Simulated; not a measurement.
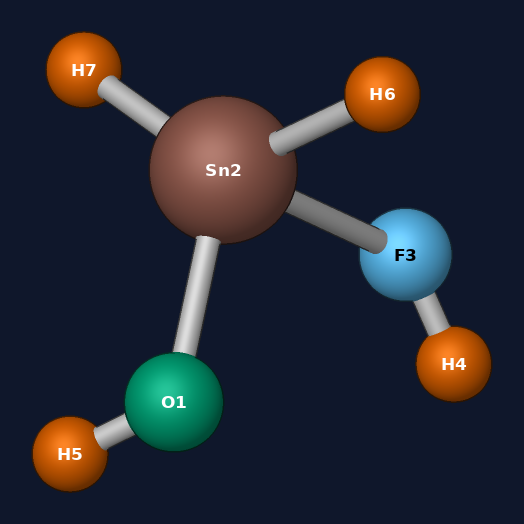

The questions are on Mulliken charges. Charge +1, singlet. The computed structure is the end point of a PBE0-D4/def2-TZVP optimisation. No frequency run is at hand to confirm it as a minimum. Method: RKS PBE0-D4/def2-TZVP, core potentials on Sn.

Give the Mulliken charges atom by atom.

| atom | value (e) |
| --- | --- |
| O1 | −0.60 |
| Sn2 | 0.89 |
| F3 | −0.34 |
| H4 | 0.48 |
| H5 | 0.36 |
| H6 | 0.11 |
| H7 | 0.11 |

Mulliken values depend strongly on the basis set and can even reverse the polarity of a bond.

Time and hardware: the PBE0-D4/def2-TZVP run behind this (7 atoms in its input) took 24 s of wall time on 2 threads of Arm Neoverse V1. The host was shared, and the program was a development build.
